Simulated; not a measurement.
# Si₂₄H₈O (slab): what the fields show

```cif
data_structure
_symmetry_space_group_name_H-M 'P 1'
_symmetry_Int_Tables_number 1
_cell_length_a 7.6806
_cell_length_b 7.6806
_cell_length_c 24.0551
_cell_angle_alpha 90.000
_cell_angle_beta 90.000
_cell_angle_gamma 60.000
_cell_volume 1228.93
loop_
_atom_site_label
_atom_site_type_symbol
_atom_site_fract_x
_atom_site_fract_y
_atom_site_fract_z
_atom_site_occupancy
H1 H 0.92171 0.92174 0.71260 1
H2 H 0.00488 0.51772 0.70731 1
H3 H 0.51775 0.00502 0.70730 1
H4 H 0.50086 0.50099 0.70791 1
Si1 Si 0.97014 0.97009 0.65680 1
Si2 Si 0.00394 0.51359 0.64526 1
Si3 Si 0.51365 0.00408 0.64526 1
Si4 Si 0.50387 0.50400 0.64587 1
Si5 Si 0.18189 0.18186 0.61943 1
Si6 Si 0.17318 0.66903 0.61171 1
Si7 Si 0.66911 0.17330 0.61172 1
Si8 Si 0.67068 0.67080 0.61397 1
Si9 Si 0.16291 0.16289 0.52008 1
Si10 Si 0.16787 0.66614 0.51492 1
Si11 Si 0.66618 0.16787 0.51492 1
Si12 Si 0.66730 0.66730 0.51631 1
Si13 Si 0.33031 0.33027 0.48430 1
Si14 Si 0.33386 0.83378 0.48359 1
Si15 Si 0.83380 0.33386 0.48359 1
Si16 Si 0.83359 0.83359 0.48335 1
Si17 Si 0.33333 0.33333 0.38594 1
Si18 Si 0.33333 0.83333 0.38594 1
Si19 Si 0.83333 0.33333 0.38594 1
Si20 Si 0.83333 0.83333 0.38594 1
Si21 Si 0.00000 0.00000 0.35336 1
Si22 Si 0.00000 0.50000 0.35336 1
Si23 Si 0.50000 0.00000 0.35336 1
Si24 Si 0.50000 0.50000 0.35336 1
H5 H 0.00000 0.00000 0.29100 1
H6 H 0.00000 0.50000 0.29100 1
H7 H 0.50000 0.00000 0.29100 1
H8 H 0.50000 0.50000 0.29100 1
O1 O 0.09138 0.09099 0.66656 1
```

Computed with DFT r2SCAN, scalar-relativistic, plane waves, PAW.

The density is the valence pseudo-density of a PAW calculation; it isn't the true density close to the nuclei.

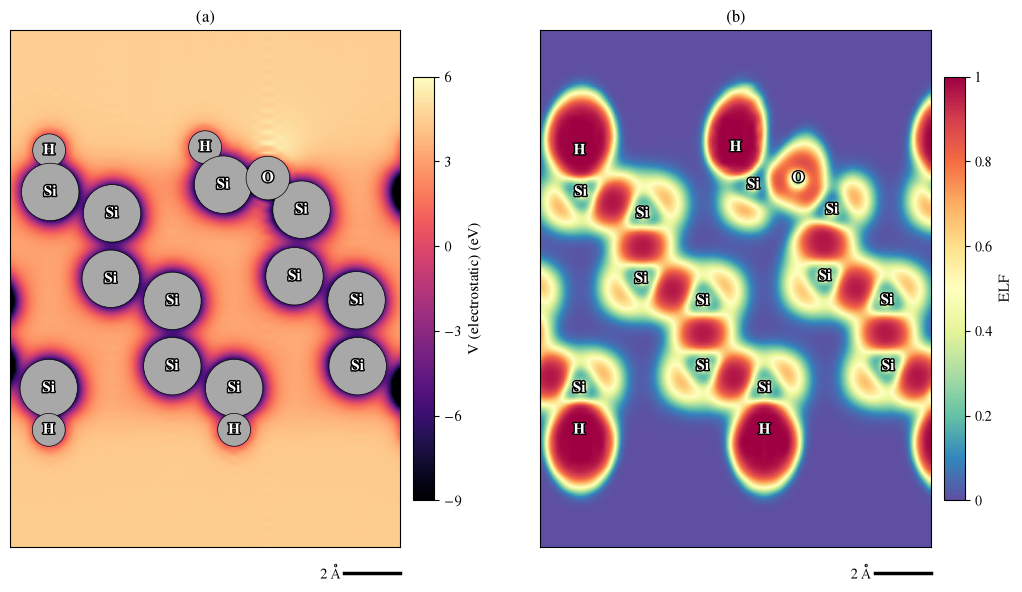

Figure 1. (a) electrostatic potential energy of an electron; (b) ELF on the (11̄0) plane of the calculation cell, a cut from vacuum to vacuum. Grey discs cover the atomic cores in the potential map.

### Describe what can be read from this map.

Atoms in the plane: H, Si and O. Si–H (1.49 Å): the ELF peaks at about 1 between the atoms; an ordinary covalent bond to hydrogen. Si–O (1.63 Å): the ELF peaks at about 0.85 between the atoms, as expected for a shared but strongly polarised pair. Si–Si (2.35 Å): the ELF peaks at about 0.95 between the atoms, as expected for a shared electron pair. Si–Si (2.39 Å): the ELF peaks at about 0.95 between the atoms; a covalent bond. The ELF also peaks beside O, away from the bonds: lone-pair regions.

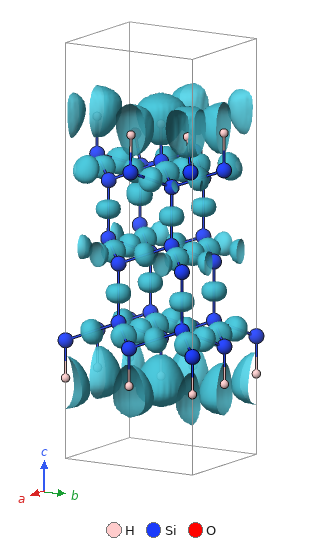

Figure 2. Isosurface of the ELF at 0.9 (cyan), seen slightly off an axis. Core shells and regions of very low density are left out. Sticks mark near contacts.

### What do the ELF domains correspond to?

The ELF exceeds this value in 43 regions between bonded Si–Si atoms (shared pairs) and eight regions around hydrogen nuclei, counted in one cell of 33 atoms. Counts are for one cell; the picture repeats the cell along the surface.

### Metal or insulator at this level of theory?

It is gapped, with a Kohn–Sham gap of 1.3 eV on the k-point mesh (the band edges may lie off the mesh, which would make the gap smaller).

Cost: the r2SCAN relaxation behind this (33 atoms in its input) needed 9 min of wall time on 4 threads of Intel Xeon 6975P-C (Granite Rapids), with a peak memory of 5.6 GiB. Command: `dft run input.yaml --threads 4 --pin off --max-ram 10240MiB --backend cpu --events-out ev --progress --plain --runs-dir out`. The host was shared, and the program was a development build.
